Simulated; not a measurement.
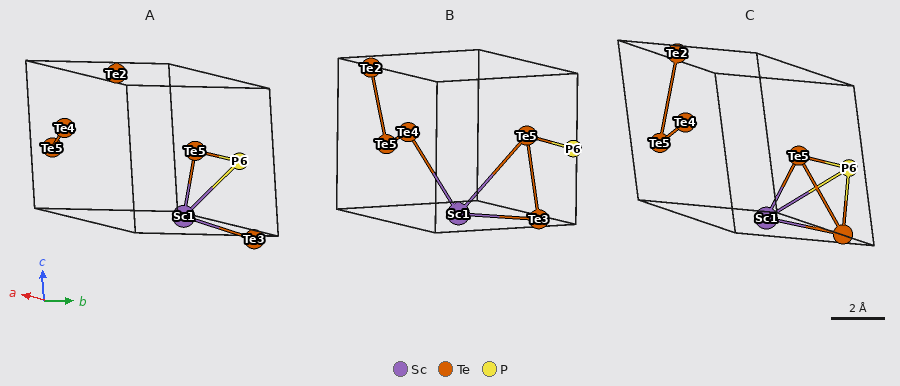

3 geometries from one relaxation of a crystal of ScTe4P (built on the LaNi4Rh-65 type type), in shuffled order. A ball-and-stick model of the reduced cell, seen from a free direction. Lengths and directions refer to the drawn axes.

Case: shaken.

Computed with DFT, PBEsol, plane waves, PAW. (plane-wave cutoff 420 eV; k-point mesh 4 × 4 × 4; occupations fermi dirac; smearing width 0.05 eV; no spin polarisation; cell and atoms relaxed; force threshold 0.01 eV/Å; at most 120 steps)

Order the frames from highest to lowest energy.

Answer. B, C, A. They are steps 0, 9, 27, at +595 meV per atom, +178 meV per atom relative to the last. The energy falls by 595 meV per atom in 23 accepted moves (27 points after the start). The largest force component goes from 0.69 to 0.004 eV/Å. The pressure goes from 1.50 to 0.00 GPa. The line search rejected the trial steps at points 18, 23 of the run. The SCF was repeated twice at an unchanged geometry on a basis and grid sized afresh for the cell, which shifted the energy by 0.3 meV per atom at most. Te2 moves most relative to the cell: 2.16 Å along [−1 3 0]. By element the largest moves are Te 2.16 Å, Sc 1.44 Å, P 1.21 Å. The drawn cell changes as follows: a 5.481 → 5.618 Å (+2.5 %), b 5.579 → 5.701 Å (+2.2 %), c 5.873 → 5.854 Å (−0.3 %), α 90.2° → 99.7°, β 90.9° → 90.8°, γ 115.1° → 114.7°; the volume changes by +2.8 %. Some distances before and after: Sc1–Te4 3.863 → 6.212 Å, Sc1–P6 5.263 → 2.990 Å, Te2–P6 3.136 → 5.373 Å, Sc1–Te2 3.031 → 4.836 Å. Bonds break, among them: Sc1–Te2 (3.03 → 4.84 Å). Bond angles that change, for instance: Sc1–Te3–Te2 59.3° → 109.2°, Te2–Sc1–Te3 173.1° → 123.4°, Te2–Sc1–Te2 105.3° → 150.2°. The space group stays P1 (No. 1). The run took 6.4 min on 2 threads of Arm Neoverse V1 (shared host), peak memory 0.64 GiB.
